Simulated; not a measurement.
# InAs (honeycomb monolayer): band edges against the vacuum level

Wanted: ionisation potential and electron affinity of InAs (honeycomb monolayer) from density functionals and G0W0.

Calculated with an electronic-structure code; density functionals and G0W0, plane waves, PAW, Coulomb interaction cut off across the vacuum.

## 1. Starting point

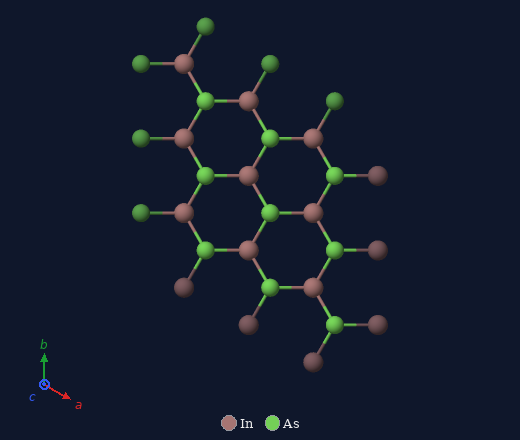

The starting structure, seen from above (indium brown, arsenic green). 3×3×1 cells are drawn. Some periodic images of atoms are drawn too.

The cell holds 2 atoms: 1 In and 1 As. Its edges and angles: a = 4.359 Å, b = 4.359 Å, c = 24.500 Å, α = 90.0°, β = 90.0°, γ = 120.0°. Vacuum lies along c.

The structure was relaxed with PBE. The runs that relaxed it are not among those shown. The Coulomb interaction is cut off across the vacuum.

## 2. PBE, 6×6×1 mesh

The cheap functional maps the bands first; the places of the edges decide which points the dearer methods must see.

This step: DFT, PBE, plane waves, PAW; PAW set soft_1.

File input.yaml:

```yaml
crystal:
  lattice:
    - [4.3594394178, 0.0, 0.0]
    - [-2.1797197089, 3.7753852821, 0.0]
    - [0.0, 0.0, 24.5]
  atoms:
    - { symbol: In, position: [0.3333333333, 0.6666666667, 0.4864945699] }
    - { symbol: As, position: [0.6666666667, 0.3333333333, 0.5135054301] }
  periodic: [true, true, false]
kpoints:
  mp_grid: { grid: [6, 6, 1] }
  band_path:
    path:
      - [0, 0, 0]
      - [0.5, 0, 0]
      - [0.3333333333333, 0.3333333333333, 0]
      - [0, 0, 0]
    npoints: 10
hamiltonian:
  xc: pbe
  pseudopotentials: { kind: paw, paw: { folder: soft_1 } }
scf:
  occupations: { method: fermi_dirac, width: 0.02 }
  n_extra_bands: 4
output:
  eigenvalues: true
  write_density: true
  write_potential: true
  elf: true
  volumetric_format: npy
```

On the command line:

```console
> dft run input.yaml --threads 4 --pin off --max-ram 17510MiB --backend cpu --events-out ev --progress --plain --runs-dir out
```

Numbers of over 12 decimals in the logs are rounded to 6 here.

Log:

```text
scf.n_extra_bands = 4 over 14 filled bands (N_el = 28.0): the run solves 18 bands
Engine: dft, aarch64-unknown-linux-gnu
Pseudopotentials: kind: paw
Pseudopotential: In, paw, valence charge 13, recommended cutoff 420 eV (normal), soft_1/In.paw
Pseudopotential: As, paw, valence charge 15, recommended cutoff 420 eV (normal), soft_1/As.paw
Functional definition: PBE
  parameter kappa = 0.804
  parameter beta = 0.066725
  exchange = pbe_x(kappa = kappa, mu = beta*pi^2/3)
  correlation = pbe_c(beta = beta)
Crystal: 2 atoms, lattice volume = 403.235 Å³
Basis set: ecut = 420 eV, 7947 PW (Γ)
Bands: 18, of which v1, the nominal top of the filled ones, is band 14 counted from 1 (13 counted from 0)
Symmetry: 6 space group operations
Space group: P3m1 (ITA 156), of the structure as read, at distance tolerance 7.4e-5 Å
k-points: 7 of 36 (time reversal used)
Non-local potential: In, projectors of the file, l = 0: 2, l = 1: 2, l = 2: 2, l = 3: 1
Non-local potential: As, projectors of the file, l = 0: 2, l = 1: 2, l = 2: 3, l = 3: 1
PAW form: soft (Blöchl's): semilocal exchange-correlation on the pseudo side does not see the compensation charge
PAW one-centre angular grid: In, 590 points (default); XC on 64 Gauss nodes
PAW one-centre angular grid: As, 590 points (default); XC on 64 Gauss nodes
Initial density: superposition of atomic densities (neutral atoms: chi_scale 0, normalization atom)
Initial wavefunctions: pseudopotential atomic-orbital guess
Functional: x = pbe(κ = 0.804, μ = 0.219515), c = pbe(β = 0.066725)
SCF iter   1: F=—  HF=-10454.167087 eV  |F-HF|=—  |Δ(HF+E_count)|=         —  Δρ=1.27e-2  dr2=1.79e0  ethr=3.10e-3  ⟨swp⟩=11.1  Hψ=969  notcnv=0
preconditioner: auto → Resta (q_TF=auto, 1.749 Å⁻¹)  ε∞=1.3  [insulator: Δε(μ)=1.054 eV  Ē_g=13.544 eV  σ=0.020 eV  W_gap=1.00  n_scr=42 (ndim 8)  ℏωp=7.8 eV  f_vac=0.781  D(μ)=0.00/eV (n_scr^D=0)  ε∞_Penn≈1.3  vacuum switching on, ρ_ref=1.3e-2 e/Å³]
SCF iter   2: F=—  HF=-10453.915522 eV  |F-HF|=—  |Δ(HF+E_count)|=   2.52e-1  Δρ=7.58e-3  dr2=1.07e0  ethr=3.10e-3  ⟨swp⟩=4.3  Hψ=318  notcnv=0
SCF iter   3: F=—  HF=-10453.749640 eV  |F-HF|=—  |Δ(HF+E_count)|=   1.66e-1  Δρ=3.99e-3  dr2=1.35e-1  ethr=3.10e-3  ⟨swp⟩=5.0  Hψ=365  notcnv=0
SCF iter   4: F=—  HF=-10453.729934 eV  |F-HF|=—  |Δ(HF+E_count)|=   1.97e-2  Δρ=1.52e-3  dr2=9.49e-3  ethr=4.83e-4  ⟨swp⟩=3.4  Hψ=229  notcnv=0
SCF iter   5: F=—  HF=-10453.729188 eV  |F-HF|=—  |Δ(HF+E_count)|=   7.46e-4  Δρ=3.17e-4  dr2=2.78e-4  ethr=3.39e-5  ⟨swp⟩=3.9  Hψ=254  notcnv=0
SCF iter   6: F=—  HF=-10453.729394 eV  |F-HF|=—  |Δ(HF+E_count)|=   2.06e-4  Δρ=9.64e-5  dr2=2.35e-5  ethr=9.94e-7  ⟨swp⟩=2.9  Hψ=255  notcnv=0
SCF iter   7: F=—  HF=-10453.729427 eV  |F-HF|=—  |Δ(HF+E_count)|=   3.24e-5  Δρ=6.06e-5  dr2=1.56e-5  ethr=8.39e-8  ⟨swp⟩=2.9  Hψ=274  notcnv=0
SCF iter   8: F=—  HF=-10453.729418 eV  |F-HF|=—  |Δ(HF+E_count)|=   9.24e-6  Δρ=2.39e-5  dr2=2.33e-6  ethr=5.56e-8  ⟨swp⟩=2.0  Hψ=224  notcnv=0
SCF iter   9: F=-10453.729416 eV  HF=-10453.729416 eV  |F-HF|=5.39e-8  |Δ(HF+E_count)|=   1.66e-6  Δρ=3.39e-6  dr2=5.10e-8  ethr=3.57e-10  ⟨swp⟩=7.6  Hψ=646  notcnv=0
SCF 1 converged in 9 iterations: F = -10453.729416 eV  dr2 = 5.10e-8
[...]
NSCF: frozen V_eff on 31 k-points
WARN: The output density's exchange-correlation potential varies sharply where the density is thin. Do not read a vacuum level from v_tot or v_xc, or from such a field of the output density. On a cell that repeats whose density bears no net charge and no dipole along the vacuum's axis use v_es (v_loc + v_h of the components); under efield.dipole_correction with no amplitude use v_es + v_field, which holds any externa [...]
SCF converged after 9 iterations
Free energy (F): -10453.729416 eV
Harris-Foulkes:  -10453.729416 eV  (|F-HF|=5.39e-8)
Internal energy: -10453.729416 eV  (E = F + TS)
E sigma→0 (E₀):  -10453.729416 eV
Fermi energy:    -4.614100 eV
--- Per-component energies (eV) ---
  E_band       = -655.301681
  E_kinetic    = 313.569353
  E_local      = -26776.436697  (includes V_loc(G=0)·N_el)
  E_nonlocal   = -66.462508
  E_hartree    = 13211.736800
  E_xc         = -212.006370
  E_vxc        = -161.138030  (∫ρ·V_xc dr)
  E_paw        = -6221.979886  (= ΣΔE_a)
  E_vpaw       = -388.307533  (= ΣTr[D̂ρ^β])
  E_aug_tail   = 0.000148  (compensation charges beyond the density's cutoff)
  E_ewald      = 9297.849745
  E_smearing   = -0.000000  (= −TS)
  E_closure    = -0.000000  (closes the sum)
  Σ components = -10453.729416   (vs F -10453.729416, Δ=0.00e0)
--- Band table (eV; the first three rows and the last of 7) ---
  k-point 0: bands = [... 10 lower, -15.3580, -7.2611, -5.0271, -5.0271, -4.2261, -1.7993 (-1.7993°), -0.2442, -0.0482]
  k-point 1: bands = [... 10 lower, -15.1551, -7.7087, -6.1264, -5.4064, -2.9705, -1.6135 (-1.6136°), -0.3718, 0.0458]
  k-point 2: bands = [... 10 lower, -14.6527, -9.2127, -5.9937, -5.8595, -2.9313, -1.9763, 0.1286, 0.9136]
  k-point 6: bands = [... 10 lower, -14.1426, -9.9894, -7.5405, -5.0331, -3.2192, 0.0895, 0.6352, 1.1710]
  ° read free of the cell's end (the report's vacuum.weakly_bound_levels)
```

It took 6.9 s on 4 threads of Arm Neoverse V1, shared host; peak memory 0.59 GiB.

This step gave:

- filled bands: 14
- gap: 0.8011 eV
- valence top at: Γ
- conduction bottom at: Γ
- least direct gap: 0.8011 eV
- cell height: 24.50 Å
- thickness between outer atoms: 0.6618 Å
- ionisation potential (top face): 5.491 eV
- electron affinity (top face): 4.690 eV

The gap is direct, at Γ.

Planar mean of the electrostatic potential energy against height above the sheet's middle:

| height above the sheet's middle (Å) | planar mean of the electrostatic potential energy (eV) |
| --- | --- |
| -6 | -0.464 |
| -4 | -0.467 |
| -2 | -0.896 |
| 0 | -11.9 |
| 2 | 0.0903 |
| 4 | 0.463 |
| 6 | 0.464 |

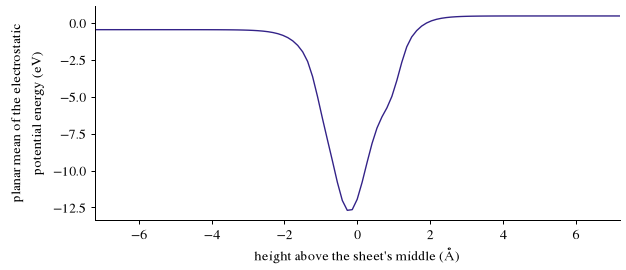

Planar mean of the electrostatic potential energy against height above the sheet's middle.

## 3. r2SCAN, 6×6×1 mesh

The meta-GGA depends on the orbitals through the kinetic-energy density, which usually opens the gap somewhat.

This step: DFT, r2SCAN, plane waves, PAW; PAW set soft_1.

input.yaml, the sections that differ from step 2:

```yaml
kpoints:
  mp_grid: { grid: [6, 6, 1] }
  band_path:
    path: [[0.0, 0.0, 0.0], [0.5, 0.0, 0.0], [0.3333333333, 0.3333333333, 0.0]]
    npoints: 1
hamiltonian:
  xc: r2scan
  pseudopotentials: { kind: paw, paw: { folder: soft_1 } }
scf:
  occupations: { method: fixed }
  n_extra_bands: 4
# crystal, output: as in step 2
```

Log:

```text
[...]
Crystal: 2 atoms, lattice volume = 403.235 Å³
Basis set: ecut = 500 eV, 10151 PW (Γ), exchange–correlation on 128×128×720 points (64 copies of the dense FFT grid, shifted against one another)
Bands: 18, of which v1, the nominal top of the filled ones, is band 14 counted from 1 (13 counted from 0)
Symmetry: 6 space group operations
[...]
k-points: 7 of 36 (time reversal used)
[...]
SCF iter   1: F=—  HF=-10476.593181 eV  |F-HF|=—  |Δ(HF+E_count)|=         —  Δρ=1.32e-2  dr2=1.90e0  dr2_τ=1.26e-2  ethr=3.10e-3  ⟨swp⟩=5.7  Hψ=644  notcnv=0  defer=12
[...]
SCF iter   8: F=-10476.247121 eV  HF=-10476.247121 eV  |F-HF|=5.61e-8  |Δ(HF+E_count)|=   8.37e-7  Δρ=5.48e-6  dr2=9.51e-8  dr2_τ=2.13e-9  ethr=3.57e-10  ⟨swp⟩=14.3  Hψ=822  notcnv=0
SCF 1 converged in 8 iterations: F = -10476.247121 eV  dr2 = 9.51e-8
[...]
NSCF: frozen V_eff on 3 k-points
[...]
SCF converged after 8 iterations
Free energy (F): -10476.247121 eV
[...]
Internal energy: -10476.247121 eV  (E = F + TS)
E sigma→0 (E₀):  -10476.247121 eV
Fermi energy:    -5.233515 eV
[...]
--- Band table (eV; the first three rows and the last of 7) ---
  k-point 0: bands = [... 10 lower, -15.9409, -7.4818, -5.2335, -5.2335, -4.0663, -1.6161 (-1.6162°), -0.1399, 0.1247]
  k-point 1: bands = [... 10 lower, -15.7275, -7.8928, -6.3562, -5.6257, -2.8658, -1.4259 (-1.4259°), -0.1679, 0.1816]
  k-point 2: bands = [... 10 lower, -15.1992, -9.4660, -6.2370, -6.0864, -2.8713, -1.8263, 0.3854, 1.1278]
  k-point 6: bands = [... 10 lower, -14.6628, -10.2743, -7.8273, -5.2479, -3.1955, 0.2483, 0.9132, 1.5013]
  ° read free of the cell's end (the report's vacuum.weakly_bound_levels)
```

The job ended after 8.5 s (4 threads; peak memory 1.2 GiB; 30 s of CPU time).

Numbers from this step:

```
gap                             : 1.167 eV
valence top at                  : Γ
conduction bottom at            : Γ
least direct gap                : 1.167 eV
cell height                     : 24.50 Å
thickness between outer atoms   : 0.6618 Å
ionisation potential (top face) : 5.759 eV
electron affinity (top face)    : 4.591 eV
```

The gap stands +0.37 eV against PBE.

## 4. HSE06, 3×3×1 mesh

HSE06 mixes in a quarter of exact exchange at short range. Exchange couples all pairs of k points, which makes a full band path dear, so levels are read on the mesh and at chosen points.

This step: DFT, HSE06, plane waves, PAW; PAW set soft_1.

Changes to input.yaml since step 3:

```diff
@@ -10,3 +10,3 @@
 kpoints:
-  mp_grid: { grid: [6, 6, 1] }
+  mp_grid: { grid: [3, 3, 1] }
   band_path:
@@ -15,3 +15,3 @@
 hamiltonian:
-  xc: r2scan
+  xc: hse06
   pseudopotentials: { kind: paw, paw: { folder: soft_1 } }
@@ -20,2 +20,3 @@
   n_extra_bands: 4
+  convergence: { dr2_threshold: 1.0e-10 }
 output:
```

Log:

```text
[...]
davidson cushion auto → on  (no smearing: the cushion is to keep the highest requested band from converging to the state above it; pin scf.eigensolver.cushion to override)
Crystal: 2 atoms, lattice volume = 403.235 Å³
Basis set: ecut = 420 eV, 7947 PW (Γ)
Bands: 18, of which v1, the nominal top of the filled ones, is band 14 counted from 1 (13 counted from 0)
Symmetry: 6 space group operations
[...]
k-points: 3 of 9 (time reversal used)
[...]
Internal energy: -10458.577997 eV  (E = F + TS)
E sigma→0 (E₀):  -10458.577997 eV
Fermi energy:    -5.334563 eV
[...]
--- Band table (eV) ---
  k-point 0: bands = [... 10 lower, -16.6785, -7.7206, -5.3936, -5.3936, -3.8137, -1.6084, -0.2167, 0.3178]
  k-point 1: bands = [... 10 lower, -15.8903, -9.8425, -6.4322, -6.2223, -2.5755, -1.6446, 0.2736, 1.0150]
  k-point 2: bands = [... 10 lower, -15.3164, -10.7256, -8.0733, -5.3346, -2.9347, 0.3461, 1.2773, 1.5220]
  the weakly bound empty levels are not read free of the cell's end (exact_exchange)
[key lines of the parts left out:]
Free energy (F): -10458.577997 eV
```

The job ended after 29 s (4 threads; peak memory 0.99 GiB).

Numbers from this step:

| Property | Result |
| --- | --- |
| gap | 1.521 eV |
| valence top at | K |
| conduction bottom at | Γ |
| least direct gap | 1.580 eV |
| ionisation potential (top face) | 5.861 eV |
| electron affinity (top face) | 4.340 eV |

The gap stands +0.72 eV against PBE, and the valence top moves to (0.333, 0.333, 0.000).

## 5. PBE0, 3×3×1 mesh

PBE0 keeps its quarter of exact exchange at all distances, which suits crystals with ε∞ near 4 best.

This step: DFT, PBE0, plane waves, PAW; PAW set soft_1.

Changes to input.yaml since step 4:

```diff
@@ -15,3 +15,3 @@
 hamiltonian:
-  xc: hse06
+  xc: pbe0
   pseudopotentials: { kind: paw, paw: { folder: soft_1 } }
@@ -20,3 +20,2 @@
   n_extra_bands: 4
-  convergence: { dr2_threshold: 1.0e-10 }
 output:
```

Log:

```text
[...]
Crystal: 2 atoms, lattice volume = 403.235 Å³
Basis set: ecut = 420 eV, 7947 PW (Γ)
Bands: 18, of which v1, the nominal top of the filled ones, is band 14 counted from 1 (13 counted from 0)
Symmetry: 6 space group operations
[...]
k-points: 3 of 9 (time reversal used)
[...]
Internal energy: -10457.831843 eV  (E = F + TS)
E sigma→0 (E₀):  -10457.831843 eV
Fermi energy:    -5.686072 eV
[...]
--- Band table (eV) ---
  k-point 0: bands = [... 10 lower, -17.1097, -8.1371, -5.7520, -5.7520, -3.4784, -1.2979, -0.1144, 0.4900]
  k-point 1: bands = [... 10 lower, -16.3189, -10.2515, -6.8027, -6.5955, -2.2308, -1.3024, 0.5159, 1.1825]
  k-point 2: bands = [... 10 lower, -15.7430, -11.1465, -8.4573, -5.6861, -2.6025, 0.6889, 1.6532, 1.8555]
  the weakly bound empty levels are not read free of the cell's end (exact_exchange)
[key lines of the parts left out:]
Free energy (F): -10457.831843 eV
```

Wall time 24 s (4 threads); peak memory 0.99 GiB.

Numbers from this step:

```yaml
gap: 2.208 eV
valence_top_at: K
conduction_bottom_at: Γ
least_direct_gap: 2.274 eV
ionisation_potential_top_face: 6.215 eV
electron_affinity_top_face: 4.007 eV
```

The gap stands +1.41 eV against PBE, and the valence top moves to (0.333, 0.333, 0.000).

(Part 1 of 2 ends here.)

[Paths, hosts, dates, memory and timing lines, banners, echoed tables and standing remarks are left out of the program output.]

[Logs are printed without paths, hosts, clocks, repeated set-up lines and the standing remarks that a program may print on its own settings, such as how far it seeks lower states.]

[Runs of the session that timed out or met a known fault of the program may be left out.]

[Cells called generated may have been cut or substituted from an entry of the Crystallography Open Database or the Materials Project.]

[Hosts, paths, dates, database ids (printed as entryN), source tags and the programs' standing remarks are cut or masked in the printed files.]
